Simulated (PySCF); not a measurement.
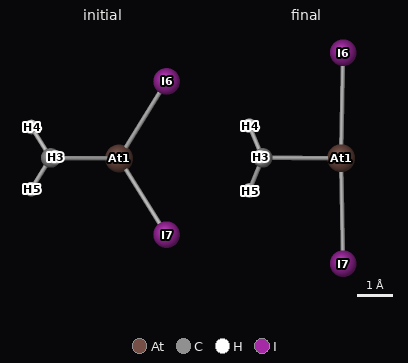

The structure of CH₃AtI₂ before (left) and after (right) a relaxation, at one scale.

A ball-and-stick model, seen face on.

Level of theory: PySCF 2.14.0, RKS BP86, At def2-SVP with ECP60, C def2-SVP, H def2-SVP, I def2-SVP with ECP28; non-relativistic Hamiltonian with scalar-relativistic core potentials; density fitting. Set-up: symmetry kept (Cs).

Describe what moved and what it gained.

Answer. The largest moves after the best rigid fit, 1.17 Å, are those of I atoms. By element the largest moves are I 1.17 Å, At 0.75 Å, H 0.42 Å, C 0.24 Å. Among the contacts that change: At–I 2.697 → 3.022 Å, At–C 2.185 → 2.300 Å, C–H 1.090 → 1.104 Å. Among the angles between lasting bonds that change: I–At–I 108.9° → 177.7°, C–At–I 108.9° → 91.1°, At–C–H 109.5° → 104.3°. Over 16 geometry steps the energy falls by 60.7 kcal/mol. The largest force component goes from 3.8 to 0.0085 eV/Å.

The PySCF run behind this (7 atoms in its input) needed 92 s on 2 threads of Arm Neoverse V2. The host was shared with other jobs.
